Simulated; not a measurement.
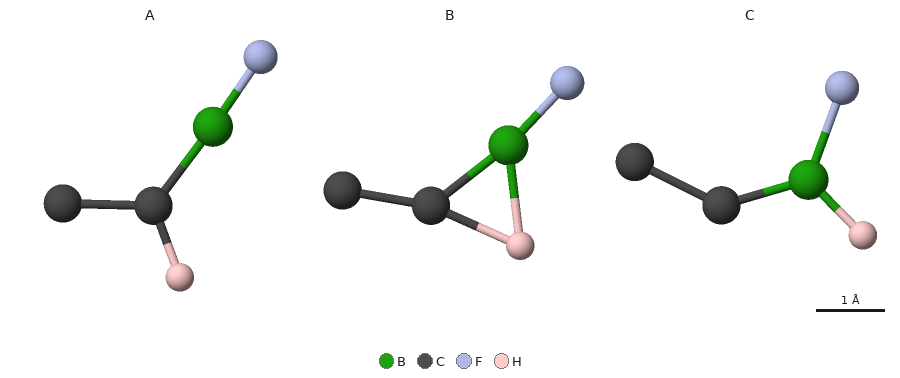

3 geometries from one relaxation of C2HBF (charge +1), in shuffled order. A ball-and-stick model, seen face on.



Computed with RKS PBE-D4/def2-SVP. Settings: force threshold 0.03 eV/Å; at most 250 steps.

Order the frames from highest to lowest energy.

Answer. C, B, A. They are steps 0, 5, 13, at +113.9 kcal/mol, +43.0 kcal/mol relative to the last. The energy falls by 113.9 kcal/mol in 12 accepted moves (13 points after the start). Largest force component: 10 eV/Å at the start, 0.007 eV/Å at the end. The line search rejected the trial step at point 10 of the run, counted from 0. The largest move after the best rigid fit is that of the H atom, 1.37 Å. By element the largest moves are H 1.37 Å, B 0.78 Å, C 0.74 Å, F 0.53 Å. Among the contacts that change: B–H 1.150 → 2.268 Å, C–H 2.142 → 1.125 Å, B–F 1.440 → 1.244 Å, B–C 1.341 → 1.455 Å. New bonds form, among them: C–H (2.14 → 1.13 Å). Bonds break, among them: B–H (1.15 → 2.27 Å). Among the angles between lasting bonds that change: C–B–F 126.2° → 177.4°, B–C–C 137.3° → 125.5°. The run took 6 s on 2 threads of Intel Xeon 6975P-C (shared host).
